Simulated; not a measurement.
# Where Cs sits on Al(100)

Cs atoms on one face of an Al(100) slab of four planes, one for every nine atoms of the outermost plane. The atoms were relaxed with PBE. Deeper planes are drawn paler.

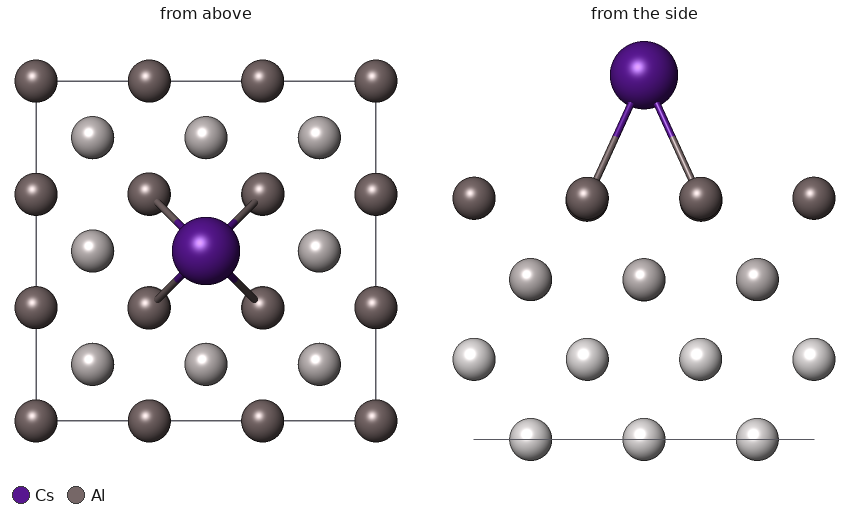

Each Cs sits in a hollow between four atoms, 3.13 Å above the outermost plane of Al, with Cs–Al distances of 3.76 Å. Whether another site would be lower in energy isn't told by this run.

Measured cost: 3.1 min on 2 threads of Intel Xeon Platinum 8259CL at 2.50GHz (Skylake/Cascade Lake), shared host (relaxation of atoms, PBE, CsAl36, 37 atoms, k-mesh 4×4×1, cutoff 420 eV).
